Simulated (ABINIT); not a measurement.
# Quasiparticle gap of CsPbCl3 (Pm-3m) in ABINIT

Wanted: ground state, empty states, screening and self-energy for CsPbCl3 (Pm-3m).

Calculated with ABINIT 10.8.3; PBE and many-body steps on it, plane waves.

**1. The structure**

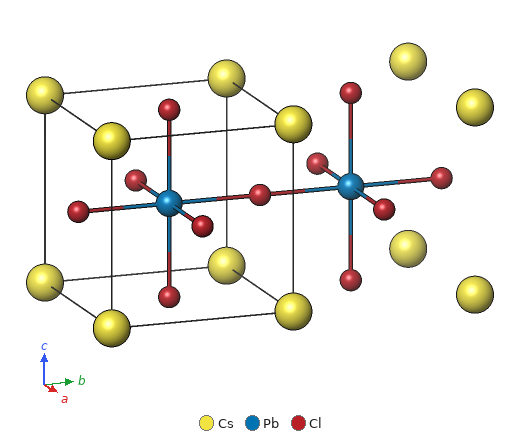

The starting structure, seen slightly off an axis (caesium yellow, lead blue, chlorine red). 1×2×1 cells are drawn. Some periodic images of atoms are drawn too.

As a file:

```cif
data_structure
_symmetry_space_group_name_H-M 'Pm-3m'
_symmetry_Int_Tables_number 221
_cell_length_a 5.6050
_cell_length_b 5.6050
_cell_length_c 5.6050
_cell_angle_alpha 90.000
_cell_angle_beta 90.000
_cell_angle_gamma 90.000
_cell_volume 176.09
loop_
_atom_site_label
_atom_site_type_symbol
_atom_site_symmetry_multiplicity
_atom_site_Wyckoff_symbol
_atom_site_fract_x
_atom_site_fract_y
_atom_site_fract_z
_atom_site_occupancy
Cs1 Cs 1 a 0.00000 0.00000 0.00000 1
Pb1 Pb 1 b 0.50000 0.50000 0.50000 1
Cl1 Cl 3 c 0.50000 0.50000 0.00000 1
```

The cell and positions come from the Crystallography Open Database and are kept as given unless a step says otherwise. Spin-orbit coupling is left out unless a step names it.

**2. Ground state**

This step: ABINIT 10.8.3; DFT, PBE, plane waves, norm-conserving pseudopotentials.

The ground-state density comes first.

Input file run.abi:

```
acell 3*1.0 Angstrom
rprim 
  5.605000000000 0.000000000000 0.000000000000
  0.000000000000 5.605000000000 0.000000000000
  0.000000000000 0.000000000000 5.605000000000
ntypat 3
znucl 55 82 17
natom 5
typat 1 2 3 3 3
xred 
  0.000000000000 0.000000000000 0.000000000000
  0.500000000000 0.500000000000 0.500000000000
  0.500000000000 0.500000000000 0.000000000000
  0.000000000000 0.500000000000 0.500000000000
  0.500000000000 0.000000000000 0.500000000000
pp_dirpath "pseudos"
pseudos "Cs.upf, Pb.upf, Cl.upf"
ecut 32
ngkpt 4 4 4
nshiftk 1
shiftk 0 0 0
kptopt 1
chksymbreak 0
nband 32
occopt 1
tolvrs 1e-08
nstep 60
prtwf 0
optforces 0
optstress 0
indata_prefix "in"
outdata_prefix "out"
tmpdata_prefix "tmp"
```

Run with:

```sh
OMP_NUM_THREADS=1 mpirun -n 4 abinit run.abi > log
```

Numbers of over 12 decimals in the logs are rounded to 6 here.

The program printed:

```text
.Version 10.8.3 of ABINIT. v10.8.2 released Aug 2026.

 Symmetries : space group Pm -3 m (#221); Bravais cP (primitive cubic)
================================================================================
 Values of the parameters that define the memory need of the present run
     intxc =       0    ionmov =       0      iscf =       7    lmnmax =       8
     lnmax =       8     mgfft =      54  mpssoang =       4    mqgrid =    3001
     natom =       5  nloc_mem =       1    nspden =       1   nspinor =       1
    nsppol =       1      nsym =      48    n1xccc =    2501    ntypat =       3
    occopt =       1   xclevel =       2
-    mband =          32        mffmem =           1         mkmem =           3
       mpw =       10315          nfft =      157464          nkpt =          10
================================================================================
  Rough estimation (10% accuracy) of disk space for files :
================================================================================

--------------------------------------------------------------------------------
------------- Echo of variables that govern the present computation ------------
--------------------------------------------------------------------------------
 -outvars: echo values of preprocessed input variables --------
            acell      1.8897261259E+00  1.8897261259E+00  1.8897261259E+00 Bohr

      chksymbreak           0
             ecut      3.20000000E+01 Hartree
-          fftalg         312

              ixc     -101130
              kpt      0.00000000E+00  0.00000000E+00  0.00000000E+00
                       2.50000000E-01  0.00000000E+00  0.00000000E+00
                       5.00000000E-01  0.00000000E+00  0.00000000E+00
                       2.50000000E-01  2.50000000E-01  0.00000000E+00
                       5.00000000E-01  2.50000000E-01  0.00000000E+00
                       5.00000000E-01  5.00000000E-01  0.00000000E+00
                       2.50000000E-01  2.50000000E-01  2.50000000E-01
                       5.00000000E-01  2.50000000E-01  2.50000000E-01
                       5.00000000E-01  5.00000000E-01  2.50000000E-01
                       5.00000000E-01  5.00000000E-01  5.00000000E-01
         kptrlatt        4    0    0      0    4    0      0    0    4
          kptrlen      4.23676597E+01
P           mkmem           3
            natom           5
            nband          32
            ngfft          54      54      54
             nkpt          10
            nstep          60
             nsym          48
           ntypat           3
              occ      2.000000  2.000000  2.000000  2.000000  2.000000  2.000000
                       2.000000  2.000000  2.000000  2.000000  2.000000  2.000000
                       2.000000  2.000000  2.000000  2.000000  2.000000  2.000000
                       2.000000  2.000000  2.000000  2.000000  2.000000  2.000000
                       2.000000  2.000000  0.000000  0.000000  0.000000  0.000000
                       0.000000  0.000000
        optforces           0
        optstress           0
            prtwf           0
            rprim      5.6050000000E+00  0.0000000000E+00  0.0000000000E+00
                       0.0000000000E+00  5.6050000000E+00  0.0000000000E+00
[...]
spgroup         221

           tolvrs      1.00000000E-08

             xred      0.0000000000E+00  0.0000000000E+00  0.0000000000E+00
[...]
znucl       55.00000   82.00000   17.00000

================================================================================

 chkinp: Checking input parameters for consistency.

================================================================================
== DATASET  1 ==================================================================
-   mpi_nproc: 4, omp_nthreads: 1 (-1 if OMP is not activated)

--- !DatasetInfo
iteration_state: {dtset: 1, }
dimensions: {natom: 5, nkpt: 10, mband: 32, nsppol: 1, nspinor: 1, nspden: 1, mpw: 10315, }
cutoff_energies: {ecut:  32.0, pawecutdg:  -1.0, }
electrons: {nelect:   5.20000000E+01, charge:   0.00000000E+00, occopt:   1.00000000E+00, tsmear:   1.00000000E-02, }

 Real(R)+Recip(G) space primitive vectors, cartesian coordinates (Bohr,Bohr^-1):
 R(1)= 10.5919149  0.0000000  0.0000000  G(1)=  0.0944116  0.0000000  0.0000000
 R(2)=  0.0000000 10.5919149  0.0000000  G(2)=  0.0000000  0.0944116  0.0000000
 R(3)=  0.0000000  0.0000000 10.5919149  G(3)=  0.0000000  0.0000000  0.0944116
 Unit cell volume ucvol=  1.1882928E+03 bohr^3
 Angles (23,13,12)=  9.00000000E+01  9.00000000E+01  9.00000000E+01 degrees

 getcut: wavevector=  0.0000  0.0000  0.0000  ngfft=  54  54  54
         ecut(hartree)=     32.000   => boxcut(ratio)=   2.00207

--- Pseudopotential description ------------------------------------------------
- Cs Generated using ONCVPSP code by D. R. Hamann
- 55.00000   9.00000  171031                  znucl, zion, pspdat
12 -101130 3 -1 2414                          pspcod,pspxc,lmax,lloc,mmax
     nproj     2     2     2     2
  pspatm : epsatm=   22.81663564
         --- l  ekb(1:nproj) -->
[...]
pspatm: atomic psp has been read  and splines computed

- Pb Generated using ONCVPSP code by D. R. Hamann
- 82.00000  22.00000  220131                  znucl, zion, pspdat
12 -101130 3 -1 1692                          pspcod,pspxc,lmax,lloc,mmax
     nproj     2     2     2     1
  pspatm : epsatm=   27.21822286
         --- l  ekb(1:nproj) -->
[...]
3    9.337611
 pspatm: atomic psp has been read  and splines computed

- Cl Generated using ONCVPSP code by D. R. Hamann
- 17.00000   7.00000  171031                  znucl, zion, pspdat
12 -101130 2 -1 1028                          pspcod,pspxc,lmax,lloc,mmax
     nproj     2     2     2     0
  pspatm : epsatm=    9.12776517
         --- l  ekb(1:nproj) -->
[...]
pspatm: atomic psp has been read  and splines computed

   4.02574401E+03                                ecore*ucvol(ha*bohr**3)
--------------------------------------------------------------------------------

_setup2: Arith. and geom. avg. npw (full set) are   10275.234   10275.182

================================================================================

--- !BeginCycle
iteration_state: {dtset: 1, }
solver: {iscf: 7, nstep: 60, nline: 4, wfoptalg: 0, }
tolerances: {tolvrs: 1.00E-08, }

     iter   Etot(hartree)      deltaE(h)  residm     vres2
 ETOT  1  -282.09127707631    -2.821E+02 3.367E-01 2.303E+02
 ETOT  2  -282.63218172564    -5.409E-01 6.445E-03 2.387E+01
 ETOT  3  -282.63623625471    -4.055E-03 8.149E-03 6.134E+00
 ETOT  4  -282.63648421894    -2.480E-04 1.144E-03 6.246E-01
 ETOT  5  -282.63651776948    -3.355E-05 5.387E-04 1.494E-01
 ETOT  6  -282.63652215599    -4.387E-06 1.679E-04 2.358E-02
 ETOT  7  -282.63652346236    -1.306E-06 7.571E-05 4.557E-03
 ETOT  8  -282.63652366616    -2.038E-07 8.369E-05 2.074E-04
 ETOT  9  -282.63652367534    -9.183E-09 3.768E-05 4.005E-06
 ETOT 10  -282.63652367576    -4.252E-10 3.799E-05 2.413E-07
 ETOT 11  -282.63652367582    -5.139E-11 1.735E-05 4.773E-09

 At SCF step   11       vres2   =  4.77E-09 < tolvrs=  1.00E-08 =>converged.

--- !ResultsGS
iteration_state: {dtset: 1, }
comment   : Summary of ground state results
lattice_vectors:
- [ 10.5919149,   0.0000000,   0.0000000, ]
- [  0.0000000,  10.5919149,   0.0000000, ]
- [  0.0000000,   0.0000000,  10.5919149, ]
lattice_lengths: [  10.59191,   10.59191,   10.59191, ]
lattice_angles: [ 90.000,  90.000,  90.000, ] # degrees, (23, 13, 12)
lattice_volume:   1.1882928E+03
convergence: {deltae: -5.139E-11, res2:  4.773E-09, residm:  1.735E-05, diffor:  0.000E+00, }
etotal    :  -2.82636524E+02
entropy   :   0.00000000E+00
fermie    :   1.02427899E-01
cartesian_stress_tensor: null
pressure_GPa: null
xred      :
- [  0.0000E+00,   0.0000E+00,   0.0000E+00, Cs]
- [  5.0000E-01,   5.0000E-01,   5.0000E-01, Pb]
- [  5.0000E-01,   5.0000E-01,   0.0000E+00, Cl]
- [  0.0000E+00,   5.0000E-01,   5.0000E-01, Cl]
- [  5.0000E-01,   0.0000E+00,   5.0000E-01, Cl]
cartesian_forces: null
force_length_stats: {min: null, max: null, mean: null, }

 Integrated electronic density in atomic spheres:
 ------------------------------------------------
 Atom  Sphere_radius  Integrated_density
[...]
================================================================================

 ----iterations are completed or convergence reached----

 Mean square residual over all n,k,spin=   12.519E-08; max=  17.347E-06
 reduced coordinates (array xred) for    5 atoms
       0.000000000000      0.000000000000      0.000000000000
       0.500000000000      0.500000000000      0.500000000000
       0.500000000000      0.500000000000      0.000000000000
       0.000000000000      0.500000000000      0.500000000000
       0.500000000000      0.000000000000      0.500000000000
 rms dE/dt=  0.0000E+00; max dE/dt=  0.0000E+00; dE/dt below (all hartree)
    1       0.000000000000      0.000000000000      0.000000000000
    2       0.000000000000      0.000000000000      0.000000000000
    3       0.000000000000      0.000000000000      0.000000000000
    4       0.000000000000      0.000000000000      0.000000000000
    5       0.000000000000      0.000000000000      0.000000000000

 cartesian coordinates (angstrom) at end:
    1      0.000000     0.000000     0.000000
    2      2.802500     2.802500     2.802500
    3      2.802500     2.802500     0.000000
    4      0.000000     2.802500     2.802500
    5      2.802500     0.000000     2.802500
 length scales=  1.889726125908  1.889726125908  1.889726125908 bohr
              =  1.000000000000  1.000000000000  1.000000000000 angstroms
 prteigrs : about to open file out_EIG
 Fermi (or HOMO) energy (hartree) =   0.10243   Average Vxc (hartree)=  -0.29278
 Eigenvalues (hartree) for nkpt=  10  k points:
 kpt#   1, nband= 32, wtk=  0.01563, kpt=  0.0000  0.0000  0.0000 (reduced coord)
  -5.02370   -2.88158   -2.88158   -2.88158   -0.68291   -0.51653   -0.51653   -0.50762
  -0.50762   -0.50762   -0.45513   -0.42305   -0.42305   -0.19776   -0.19776   -0.19776
  -0.14101   -0.06948   -0.06948   -0.06948    0.00536    0.00536    0.00536    0.00927
   0.00927    0.00927    0.22532    0.25983    0.25983    0.29325    0.29325    0.29325
 prteigrs : prtvol=0 or 1, do not print more k-points.

--- !EnergyTerms
iteration_state     : {dtset: 1, }
comment             : Components of total free energy in Hartree
kinetic             :  8.08797040700819E+01
hartree             :  1.00499096126179E+02
xc                  : -5.43967834896113E+01
Ewald energy        : -1.33017418738071E+02
psp_core            :  3.38783852564955E+00
local_psp           : -3.03728844613565E+02
non_local_psp       :  2.37398844435198E+01
total_energy        : -2.82636523675816E+02
total_energy_eV     : -7.69093161296399E+03
band_energy         : -3.80895010693657E+01

== END DATASET(S) ==============================================================
================================================================================

 -outvars: echo values of variables after computation  --------
           etotal     -2.8263652368E+02
            nband          32
             nkpt          10
          spgroup         221
 [... the other variables as echoed above ...]

 Calculation completed.
```

Elapsed: 54 s, on 4 MPI ranks of Arm Neoverse V1, shared host; peak memory 0.43 GiB.

Numbers from this step:

```
total energy               : -7690.9316 eV
gap                        : 1.932 eV
k of the valence top       : 0.5, 0.5, 0.5
k of the conduction bottom : 0.5, 0.5, 0.5
least direct gap           : 1.932 eV
```

The gap is direct, at (0.500, 0.500, 0.500).

[end of part 1 of 3]

[Paths, hosts, dates, memory and timing lines, banners, echoed tables and standing remarks are left out of the program output.]

[Logs are printed without paths, hosts, clocks, repeated set-up lines and the standing remarks that a program may print on its own settings, such as how far it seeks lower states.]

[Runs of the session that timed out or met a known fault of the program may be left out.]

[Hosts, paths, dates, database ids (printed as entryN), source tags and the programs' standing remarks are cut or masked in the printed files.]

[G0W0 gaps are taken among the corrected bands and points alone; a level outside them can change the order at an edge.]

[Where the unnamed code stands beside ABINIT at settings called matched, ABINIT's density can come from a denser mesh and the files from another edition; pairs whose starting gaps differed by over 0.03 eV were left out, so agreement reads better than it is.]
